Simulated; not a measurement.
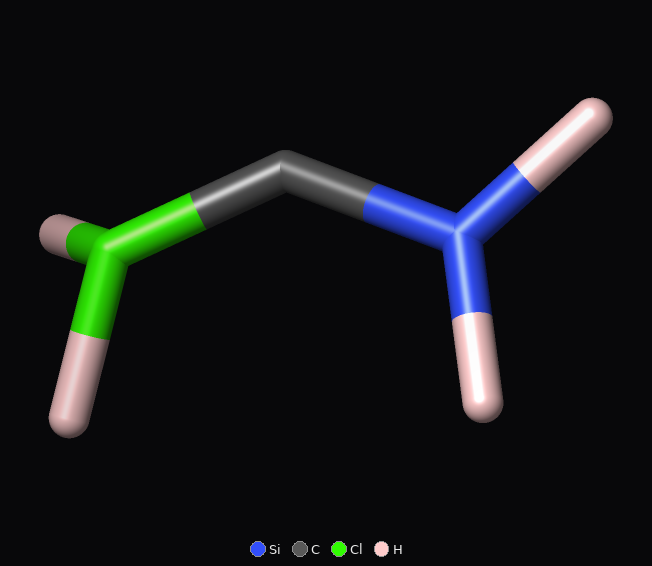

Charge +1, singlet. Computed geometry: PBE0-D4/def2-TZVP optimisation. No frequency run is at hand to confirm it as a minimum. Properties computed with RHF-CCSD(T), frozen core/def2-TZVPP.

Computed properties:

The species is CH4ClSi(+).
- T1 diagnostic: 0.020

Run time: the CCSD(T)/def2-TZVPP run behind this (7 atoms in its input) took 26 s on 2 threads of Arm Neoverse V1. The host was shared, so the time is rough. The program was a development build.
